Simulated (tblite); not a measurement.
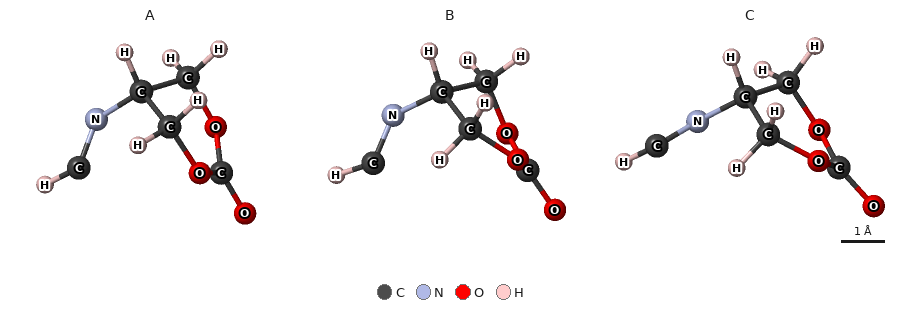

3 geometries from one relaxation of C5H6NO3 (multiplicity 2), in shuffled order. A ball-and-stick model, seen from a free direction.

These are results of tblite 0.8.0, GFN2-xTB geometry optimisation, gas phase, not measurements. 

Order the frames from highest to lowest energy.

Answer. C, B, A. They are steps 0, 69, 124, at +0.632 eV, +0.047 eV relative to the last. The atom that moves furthest after the best rigid fit is a C atom (0.80 Å). By element the largest moves are C 0.80 Å, H 0.78 Å, O 0.74 Å, N 0.09 Å. Some distances before and after: C–O 1.262 → 1.191 Å, C–O 1.399 → 1.340 Å, C–O 1.375 → 1.337 Å, C–H 1.125 → 1.095 Å. Among the angles between lasting bonds that change: C–C–C 113.9° → 106.0°, C–C–H 105.2° → 111.3°, C–C–H 105.0° → 110.2°. Groups turn about C–N by about 50°. Over 124 geometry steps the energy falls by 0.632 eV. Cost: 0.61 s on 1 thread of Arm Neoverse V2, on a shared host.
